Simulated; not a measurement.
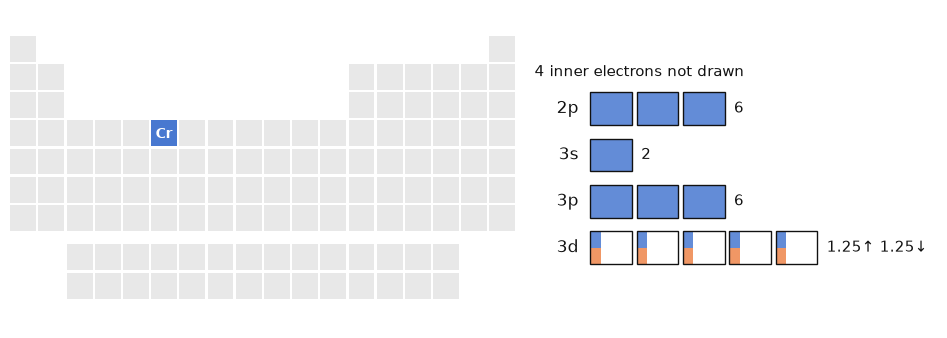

Fig. 1: Left, the place of chromium in the periodic table; right, the outer shells as the input fills them: a box for each of the 2l + 1 orbitals, shaded by the share of the shell that is filled, up spin in the upper half and down spin in the lower, with the electron count at the right.

**Atomic calculation for Cr (charge +3.5)**

Cr with charge +3.5 in the configuration [Ar] 3d2.5 (both spins equally filled). Computed at this level: scalar-relativistic Kohn-Sham, BLYP, spin-polarised, spherical densities, point nucleus (the in-house radial solver).

### Input file
```
Z 24
configuration [Ar] 3d1.25 3d1.25
relativity scalar-relativistic
functional b88,lyp
spin polarised
nucleus point
c 137.035999084
```

Energies in input and log are in hartree, lengths in bohr.

### The program's output
```
1s      1   1.0000        -218.04203154
2s      1   1.0000         -26.40785940
2p      1   3.0000         -22.49953748
3s      1   1.0000          -4.49213948
3p      1   3.0000          -3.42441243
3d      1   1.2500          -1.77255376
1s      2   1.0000        -218.04203154
2s      2   1.0000         -26.40785940
2p      2   3.0000         -22.49953748
3s      2   1.0000          -4.49213948
3p      2   3.0000          -3.42441243
3d      2   1.2500          -1.77255376
Etot -1048.0451117030732
Ekin 1058.812546672571
Encl -2463.4081999782065
Eh 404.06181624911414
Exc -47.51127464655181
err 3.6054811898907923e-09
it 14
```

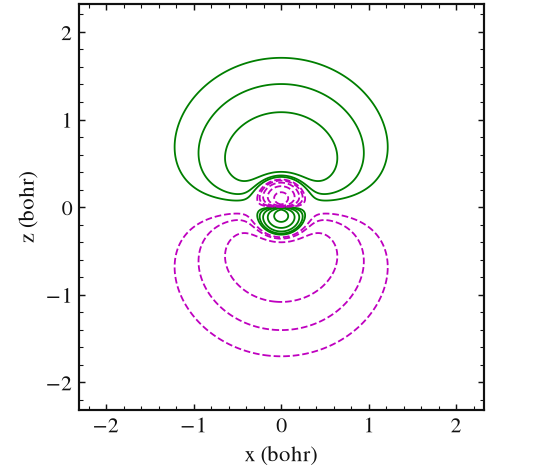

Fig. 2: The 3p(z) orbital. The radial function comes from the spherical calculation and is multiplied by a real spherical harmonic; the overall sign is chosen so that the largest lobe of P(r) is positive; at the scalar-relativistic level it is the large component. In the xz plane through the nucleus, contours of ψ are drawn, solid for positive and dashed for negative values, each about twice the one before. It has the nodal plane xy and 1 radial node, at r = 0.329 bohr. The outermost maximum of P² lies at 0.786 bohr, ⟨r⟩ = 0.928 bohr, 90 % of the charge lies within 1.42 bohr, and the eigenvalue is −93.2 eV, with 6 electrons in the shell.

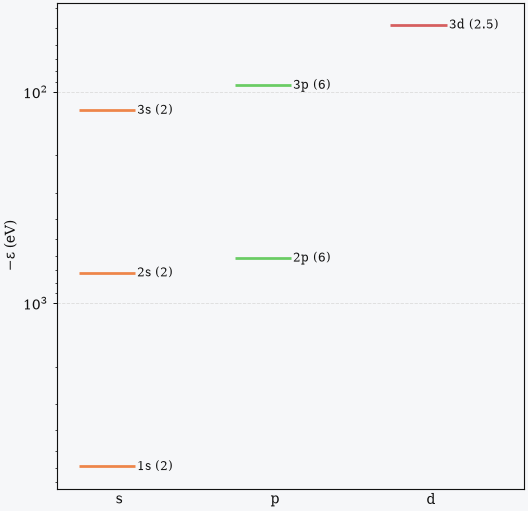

Fig. 3: All occupied levels, on a logarithmic scale of binding energy, are drawn (occupations in brackets). The highest occupied level is 3d at −48.2 eV. From the top down the occupied levels run 3d (−48.2 eV), 3p (−93.2 eV), 3s (−122.2 eV), 2p (−612.2 eV), 2s (−718.6 eV), 1s (−5933 eV).

### Results in brief

- outcome: converged
- total energy: −1048.0451 hartree
- kinetic energy: 1058.8125 hartree
- electron–nucleus energy: −2463.4082 hartree
- Hartree energy: 404.061816 hartree
- exchange–correlation energy: −47.511275 hartree
- radius at density 0.001 e/bohr³: 2.67 bohr
- SCF iterations: 14
- hardware: 1 CPU thread, shared host

Timing: the run behind this took 0.18 s on one thread (processor not recorded).
